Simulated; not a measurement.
C$_{3}$H$_{11}$ClSi$_{2}$: several calculations on one system

## 1. Relaxation

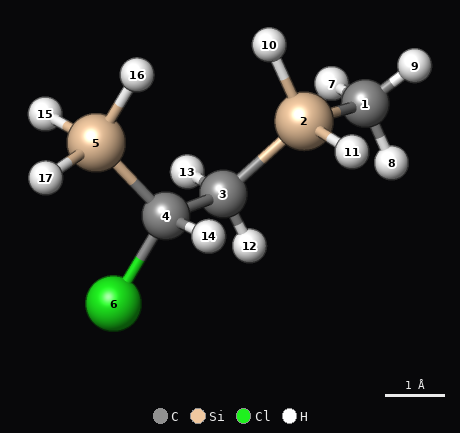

C3H11ClSi2, before the relaxation. The picture is a ball-and-stick view, seen at a tilt.

The run was meant to prepare an end point of a later path (torsion) calculation, from a guessed geometry; whether the relaxed structure still is that end point isn't judged here.

The calculation used RKS PBE0/STO-3G.

Input file:
```yaml
crystal:
  periodic: [false, false, false]
  atoms:
    - { symbol: C, position_ang: [-2.1014, -1.8408, -0.8755] }
    - { symbol: Si, position_ang: [-1.0272, -0.8917, 0.2642] }
    - { symbol: C, position_ang: [-0.1879, 0.5416, -0.6174] }
    - { symbol: C, position_ang: [0.7707, 1.4726, 0.2814] }
    - { symbol: Si, position_ang: [2.3575, 0.8105, 0.8643] }
    - { symbol: Cl, position_ang: [1.0614, 2.979, -0.6543] }
    - { symbol: H, position_ang: [-1.5691, -2.2098, -1.7304] }
    - { symbol: H, position_ang: [-2.8846, -1.1157, -1.2936] }
    - { symbol: H, position_ang: [-2.6471, -2.6068, -0.3348] }
    - { symbol: H, position_ang: [0.0032, -1.8149, 0.8261] }
    - { symbol: H, position_ang: [-1.8026, -0.345, 1.4326] }
    - { symbol: H, position_ang: [-0.9365, 1.1381, -1.0519] }
    - { symbol: H, position_ang: [0.3978, 0.1576, -1.4408] }
    - { symbol: H, position_ang: [0.0893, 1.8071, 1.1689] }
    - { symbol: H, position_ang: [3.1808, 0.3245, -0.2542] }
    - { symbol: H, position_ang: [2.1593, -0.2943, 1.8237] }
    - { symbol: H, position_ang: [3.1175, 1.8875, 1.6318] }
basis:
  gaussian: { orbitals: STO-3G }
hamiltonian:
  xc: pbe0
relax:
  f_tol: 0.015
  max_steps: 40
```

Launched with:
```bash
dft run input.yaml --threads 1 --pin off --max-ram 2048MiB --backend cpu --events-out ev --progress --plain --runs-dir out
```

> What does the optimiser find from here?

The energy falls by 0.669 eV in 11 geometry steps. Largest force component: 4.9 eV/Å at the start, 0.0044 eV/Å at the end. H11 moves most after the best rigid fit: 0.34 Å. Largest moves by element: H 0.34 Å, Si 0.15 Å, Cl 0.11 Å, C 0.11 Å. Near-neighbour distances that change, for instance: Si5–H17 1.525 → 1.442 Å, C4–Si5 1.816 → 1.893 Å, C3–C4 1.610 → 1.545 Å, C4–Cl6 1.797 → 1.862 Å. Among the angles between lasting bonds that change: H7–C1–H9 113.8° → 107.7°, C3–C4–H14 104.0° → 109.5°, H16–Si5–H17 105.6° → 109.4°.

The structure at the end:

```xyz
17

C    -2.1556   -1.7622   -0.8266
Si   -0.8791   -0.9327    0.2548
C    -0.1294    0.5364   -0.6592
C     0.6848    1.4917    0.2415
Si    2.2899    0.7938    0.9637
Cl    1.1288    3.0131   -0.7366
H    -1.7116   -2.1234   -1.7589
H    -2.9634   -1.0722   -1.0875
H    -2.6023   -2.6207   -0.3162
H     0.1606   -1.8741    0.5976
H    -1.4907   -0.4616    1.4757
H    -0.9450    1.1083   -1.1223
H     0.5058    0.1783   -1.4798
H     0.0376    1.8810    1.0460
H     3.0913    0.2464   -0.1025
H     1.9571   -0.2485    1.9054
H     3.0022    1.8457    1.6450
```

The end point in the same view:

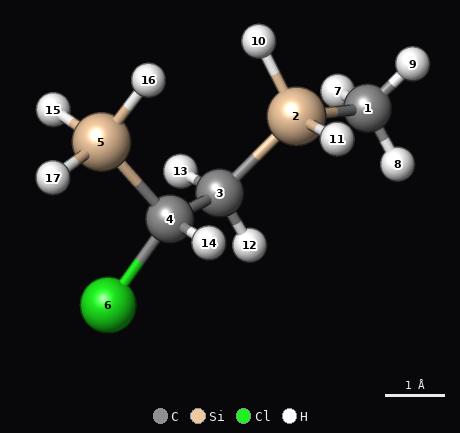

Limits of the set-up: STO-3G is a minimal basis, so the numbers are rough.

## 2. Relaxation

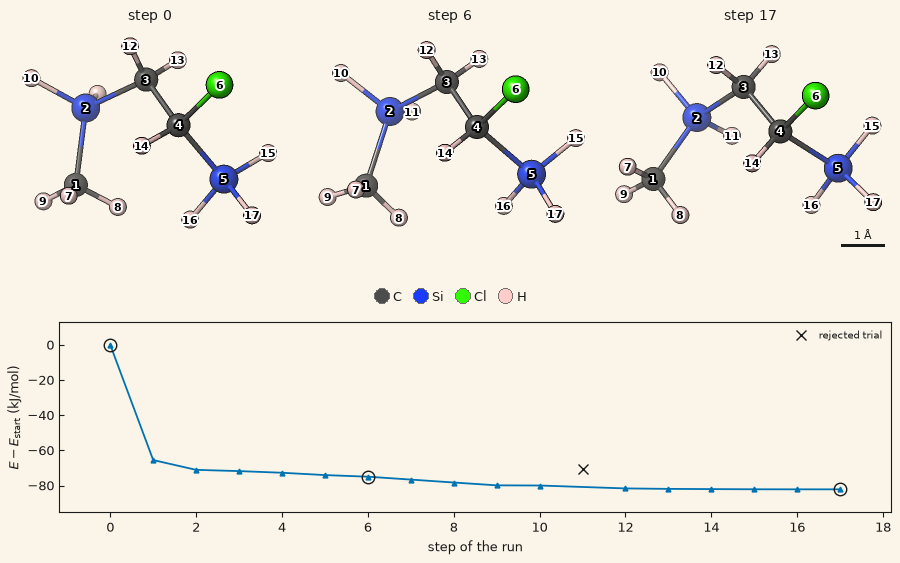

Frames of a relaxation of C3H11ClSi2, marked on the history of the run. The picture is a ball-and-stick view, seen from a free direction.

The run was meant to prepare an end point of a later path (torsion) calculation, from a guessed geometry; whether the relaxed structure still is that end point isn't judged here.

These are results of RKS PBE0/STO-3G, not measurements. (no spin polarisation; force threshold 0.015 eV/Å; at most 40 steps)

Describe the path.

H11 moves most after the best rigid fit: 1.28 Å. By element the largest moves are H 1.28 Å, C 0.59 Å, Si 0.50 Å, Cl 0.36 Å. Some distances before and after: Si5–H17 1.525 → 1.442 Å, C4–Si5 1.816 → 1.894 Å, C3–C4 1.610 → 1.545 Å, C4–Cl6 1.797 → 1.862 Å. Bond angles that change, for instance: H7–C1–H9 113.8° → 107.6°, C3–C4–H14 104.0° → 109.6°, Si2–C1–H8 107.5° → 111.7°. Among other motions, groups turn about Si2–C3 by about 55°. After 16 accepted moves (17 points after the start) the energy has fallen by 82.2 kJ/mol. Largest force component: 4.1 eV/Å at the start, 0.0064 eV/Å at the end. The line search rejected the trial step at point 11 of the run, counted from 0. From step 0 to 6: H16 moves most (0.58 Å), energy −75.0 kJ/mol. From step 6 to 17: H7 moves most (0.84 Å), energy −7.20 kJ/mol.

```tsv
step	E − E(0), kJ/mol	largest force component, eV/Å	note
0	0.00	4.0819	
1	-65.52	0.9558	
2	-71.09	0.2487	
3	-71.79	0.0789	
4	-72.73	0.1208	
5	-74.06	0.2010	
6	-74.98	0.2944	
7	-76.62	0.2591	
8	-78.28	0.3566	
9	-79.90	0.2378	
10	-79.99	0.1210	
11	-70.38	0.6485	rejected
12	-81.65	0.0501	
13	-81.91	0.0401	
14	-82.03	0.0389	
15	-82.13	0.0333	
16	-82.16	0.0161	
17	-82.18	0.0064
```

Limits of the set-up: STO-3G is a minimal basis, so the numbers are rough.

## 3. Path

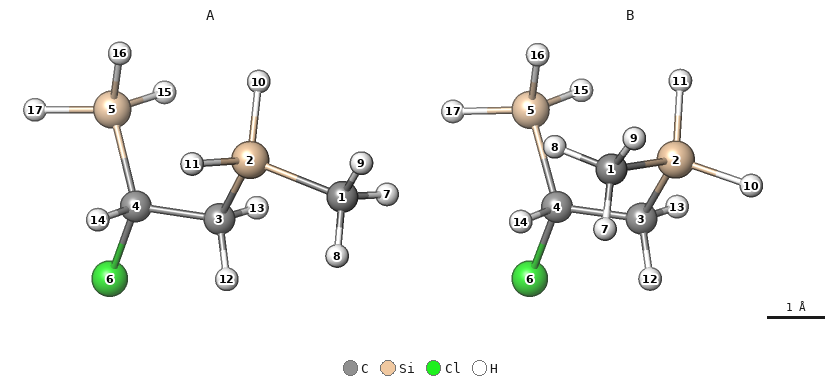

The two relaxed end points of a path for C₃H₁₁ClSi₂. Style: ball-and-stick. Shown from a free direction.

Level of theory: RKS PBE0/STO-3G.

Input
```yaml
crystal:
  periodic: [false, false, false]
  atoms:
    - { symbol: C, position_ang: [-2.154618, -1.762406, -0.828537] }
    - { symbol: Si, position_ang: [-0.878707, -0.933374, 0.253811] }
    - { symbol: C, position_ang: [-0.129593, 0.536976, -0.658727] }
    - { symbol: C, position_ang: [0.684036, 1.491832, 0.243008] }
    - { symbol: Si, position_ang: [2.289394, 0.794002, 0.964712] }
    - { symbol: Cl, position_ang: [1.127455, 3.014406, -0.733592] }
    - { symbol: H, position_ang: [-1.710372, -2.122496, -1.761127] }
    - { symbol: H, position_ang: [-2.962788, -1.072632, -1.088831] }
    - { symbol: H, position_ang: [-2.600981, -2.621632, -0.319016] }
    - { symbol: H, position_ang: [0.16148, -1.874629, 0.59583] }
    - { symbol: H, position_ang: [-1.490604, -0.463732, 1.475106] }
    - { symbol: H, position_ang: [-0.945415, 1.108894, -1.121353] }
    - { symbol: H, position_ang: [0.505898, 0.179969, -1.479549] }
    - { symbol: H, position_ang: [0.036528, 1.880038, 1.047861] }
    - { symbol: H, position_ang: [3.091194, 0.248057, -0.101958] }
    - { symbol: H, position_ang: [1.95707, -0.249366, 1.905332] }
    - { symbol: H, position_ang: [3.001123, 1.845593, 1.647132] }
basis:
  gaussian: { orbitals: STO-3G }
hamiltonian:
  xc: pbe0
neb:
  order_check: false
  images: 7
  f_tol: 0.05
  max_iterations: 36
  initial_path: idpp
  final_atoms:
    - { symbol: C, position_ang: [-2.06286806, -1.10043687, 0.19133771] }
    - { symbol: Si, position_ang: [-0.41875071, -1.40656193, -0.64083187] }
    - { symbol: C, position_ang: [0.38094487, 0.20755142, -1.19994167] }
    - { symbol: C, position_ang: [0.47021914, 1.29825931, -0.10978428] }
    - { symbol: Si, position_ang: [1.61261303, 0.92685208, 1.35403197] }
    - { symbol: Cl, position_ang: [1.06055582, 2.88186906, -0.89215978] }
    - { symbol: H, position_ang: [-2.74032444, -0.5386997, -0.45873304] }
    - { symbol: H, position_ang: [-1.94589182, -0.53489541, 1.12046293] }
    - { symbol: H, position_ang: [-2.55191688, -2.04676579, 0.44107956] }
    - { symbol: H, position_ang: [-0.60652092, -2.22749033, -1.81411318] }
    - { symbol: H, position_ang: [0.4681, -2.09829214, 0.26502176] }
    - { symbol: H, position_ang: [-0.19851616, 0.60752309, -2.04305082] }
    - { symbol: H, position_ang: [1.3870285, -0.00390471, -1.58572522] }
    - { symbol: H, position_ang: [-0.54353417, 1.54934349, 0.24621687] }
    - { symbol: H, position_ang: [2.90739835, 0.53049246, 0.85886448] }
    - { symbol: H, position_ang: [1.0372852, -0.14803813, 2.12711166] }
    - { symbol: H, position_ang: [1.72527824, 2.10269409, 2.18031492] }
```

Command:
```bash
dft run input.yaml --threads 1 --pin off --max-ram 2048MiB --backend cpu --events-out ev --progress --plain --runs-dir out
```

Q: What barrier does the band find between them, and by what path?

A: Forward barrier 4.97 kJ/mol, backward barrier 4.28 kJ/mol, with image 4 at the top; the reaction energy is +0.69 kJ/mol. The motion is a rotation about the Si2–C3 bond by about 115°. No bond forms or breaks between the ends. The band is converged. At the top, the vibrational analysis gives one imaginary mode (48i cm⁻¹), as a transition state must have.

Energies of the converged images:

| image | path (Å) | E (kJ/mol) |
| --- | --- | --- |
| 0 | 0.00 | 0.00 |
| 1 | 0.81 | 0.61 |
| 2 | 1.63 | 2.35 |
| 3 | 2.44 | 4.23 |
| 4 | 3.25 | 4.97 |
| 5 | 4.21 | 4.08 |
| 6 | 5.16 | 2.42 |
| 7 | 6.11 | 1.16 |
| 8 | 7.06 | 0.69 |

The geometry at the top of the path:

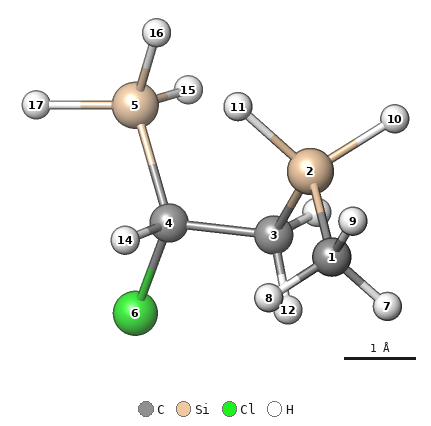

Limits of the set-up: STO-3G is a minimal basis, so the numbers are rough.

Cost: 5.3 min on 1 thread of Arm Neoverse V2 (shared host), peak memory 0.15 GiB.
